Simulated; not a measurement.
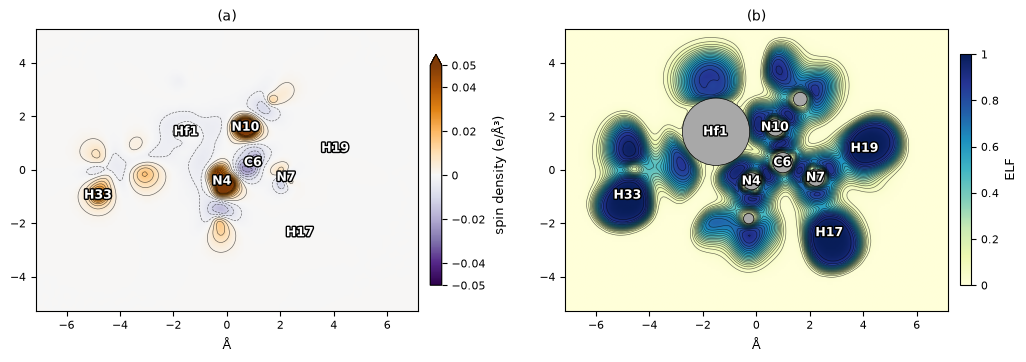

Figure. C10H24F2HfN6 (charge +1, doublet). (a) spin density (α minus β); (b) electron localisation function on the plane of atoms N4, Hf1 and C6. Grey discs cover the atomic cores in the ELF map.

Geometry: r2SCAN-D4/def2-SVP; core potentials replace the inner electrons of Hf.

All numbers below come from an electronic-structure code, UKS PBE0-D4/def2-TZVP.

```
atom    x (Å)    y (Å)    z (Å)
  Hf   1.4066  -0.0024   1.4062
   F   1.2481  -0.5984   3.2297
   F   3.2319   0.5888   1.2494
   N  -0.8154   0.4078   1.0777
   C  -1.9759  -0.2975   0.6136
   C  -0.6817   1.7600   1.0613
   N  -1.7038   2.6401   0.9100
   C  -3.0241   2.4025   1.4830
   C  -1.5325   3.9297   0.2533
   N   0.6223   2.0726   1.2019
   C   1.1326   3.3741   1.5677
   H  -2.5289   0.2570  -0.1647
   H  -2.6793  -0.5246   1.4359
   H  -1.6567  -1.2724   0.2096
   H  -2.9980   1.5529   2.1741
   H  -3.3199   3.2921   2.0629
   H  -3.7887   2.2272   0.7078
   H  -0.6127   3.9388  -0.3422
   H  -1.5151   4.7694   0.9682
   H  -2.3803   4.0830  -0.4341
   H   2.0808   3.2391   2.1085
   H   1.3609   3.9996   0.6874
   H   0.4291   3.9253   2.2128
   N   1.1944  -2.0757   0.6183
   C   1.5507  -3.3799   1.1282
   C   1.0585  -1.7607  -0.6856
   N   0.9046  -2.6385  -1.7092
   C   0.2403  -3.9247  -1.5415
   C   1.4823  -2.4023  -3.0278
   N   1.0822  -0.4084  -0.8173
   C   0.6247   0.3011  -1.9778
   H   2.1938  -3.9346   0.4256
   H   0.6658  -3.9999   1.3539
   H   2.0902  -3.2492   2.0777
   H  -0.3572  -3.9320  -0.6229
   H  -0.4461  -4.0728  -2.3910
   H   0.9504  -4.7684  -1.5239
   H   2.1779  -1.5565  -2.9989
   H   0.7100  -2.2218  -3.7941
   H   2.0581  -3.2947  -3.3233
   H   0.2247   1.2774  -1.6581
   H   1.4500   0.5254  -2.6785
   H  -0.1547  -0.2487  -2.5339
```

**What do the fields say about this system?**

- The section cuts through Hf, N, C and H sites.
- C–N (1.36 Å): the ELF peaks at about 0.95 between the atoms, as expected for localised, covalent bonding.
- Hf–N (2.23 Å): the ELF peaks at about 0.90 in the valence shell of N, 0.7 Å from its nucleus, and is about 0.25 at the midpoint.
- C–Hf (2.75 Å): the ELF is about 0.10 at the midpoint.
- Hf–N (2.28 Å): the ELF peaks at about 0.95 in the valence shell of N, 0.6 Å from its nucleus, and is about 0.20 at the midpoint.
- The unpaired spin (1 electron) lies mostly on N4 (about 0.3), N30 (about 0.3), N24 (about 0.2) and N10 (about 0.2), in electrons by Hirshfeld's partition.

Timing: the PBE0-D4/def2-TZVP single point behind this (43 atoms in its input) took 11 s (wall time) on one NVIDIA H100 GPU, with 2 threads of AMD EPYC 7R13. Command: `dft run in.yaml --threads 2 --pin off --events-out ev --progress --plain --max-ram 32768MiB --backend cuda --devices 0, --max-vram 18GiB`. The host and GPU were shared, so the time is rough. The program was a development build.
